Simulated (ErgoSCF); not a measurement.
# USVWN5/aug-cc-pVTZ run of OH (SMILES [OH])

What is the vertical doublet–quartet gap of OH at USVWN5/aug-cc-pVTZ? 

Program for the calculation: ErgoSCF 3.8.

12 further runs of the same task are left out: 1 that didn't finish, 11 set aside as unsound or not needed.

## Step 1: The molecule

OH has 2 atoms, charge 0, and is taken as a doublet. SMILES: `[OH]`. The shape is that of a PBE0-D4/def2-TZVP optimisation.

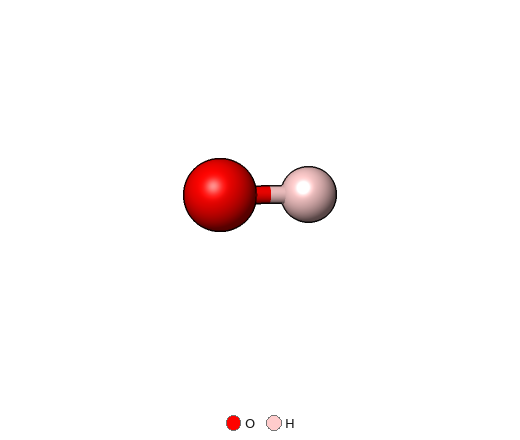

The structure, seen from a chosen angle (oxygen red, hydrogen pink).

## Step 2: A single-point energy at USVWN5/aug-cc-pVTZ

input.xyz reads:

```xyz
2
HO
O      0.415880    -0.133150     0.214550
H     -0.415880     0.133150    -0.214550
```

ergo.in reads:

```
# HO, SVWN5
set_nthreads(1)
scf.convergence_threshold = 1e-06
spin_polarization = 1
basis = "aug-cc-pVTZ"
XC.radint = 1e-11
XC.angint = 41
scf.max_number_of_iterations = 120
XC.sparse_mode = 0
tmpdir = "."
scf.output_mulliken_pop = 1
scf.use_diagonalization = 1
molecule "input.xyz"
run "SVWN5"
```

The basis set aug-cc-pVTZ is read from a file made from the Basis Set Exchange's data (not shown).

Run with:

```console
ergo ergo.in
```

Standard output, shortened:

```text
[...]
INSC SCF_general constructor, number of basis functions: 69
[...]
INSC Energy   1 =        -13.63779557614
[...]
INDE E_LUMO =         -0.26643271180
[...]
INSC Energy  12 =        -75.20045111339  ( diff     -0.000000000388695 )
[...]
RESC CONVERGED after  12 iterations.
RESC FINAL ENERGY:        -75.20045111339
RESC FINAL <S2> =          0.75228575317
[...]
INSC SCF: dipole_moment_x [atomic units] =      -0.55567488
INSC SCF: dipole_moment_y [atomic units] =       0.17790736
INSC SCF: dipole_moment_z [atomic units] =      -0.28666933
[...]
```

Run time: 13 s. Hardware: 1 thread of Arm Neoverse N1, shared host; peak memory 0.26 GiB.

## Step 3: The quartet, same level

input.ego reads:

```
set_nthreads(1)
molecule_inline Angstrom
O  0.415880 -0.133150 0.214550
H  -0.415880 0.133150 -0.214550
EOF
spin_polarization = 3
scf.output_mulliken_pop = 1
tmpdir = "."
scf.max_number_of_iterations = 120
XC.radint = 1e-11
XC.angint = 41
basis = "aug-cc-pVTZ"
scf.convergence_threshold = 1e-06
XC.sparse_mode = 0
scf.use_diagonalization = 1
run "SVWN5"
```

The basis set aug-cc-pVTZ is read from a file made from the Basis Set Exchange's data (not shown).

Run with:

```console
ergo input.ego
```

Standard output, shortened:

```text
[...]
INSC SCF_general constructor, number of basis functions: 69
[...]
INSC Energy   1 =        -13.68914439711
[...]
INDE E_LUMO =         -0.43772896561
[...]
INSC Energy  10 =        -74.91549109292  ( diff     -0.000000000027939 )
[...]
RESC CONVERGED after  10 iterations.
RESC FINAL ENERGY:        -74.91549109292
RESC FINAL <S2> =          3.75214753706
[...]
INSC SCF: dipole_moment_x [atomic units] =       0.89845902
INSC SCF: dipole_moment_y [atomic units] =      -0.28765467
INSC SCF: dipole_moment_z [atomic units] =       0.46350961
[...]
```

Run time: 11 s. Hardware: 1 thread of Arm Neoverse N1, shared host; peak memory 0.26 GiB.

## Step 4: Results

At USVWN5/aug-cc-pVTZ:

```
                                        quantity         value
                           doublet: total energy  -75.20045 Eh
                          doublet: dipole moment        1.65 D
                                   doublet: ⟨S²⟩         0.752
                           quartet: total energy  -74.91549 Eh
                          quartet: dipole moment        2.67 D
                                   quartet: ⟨S²⟩         3.752
vertical energy of the quartet above the doublet      7.754 eV
```

What this shows: At this shape the quartet lies 7.75 eV (179 kcal/mol) above the doublet.
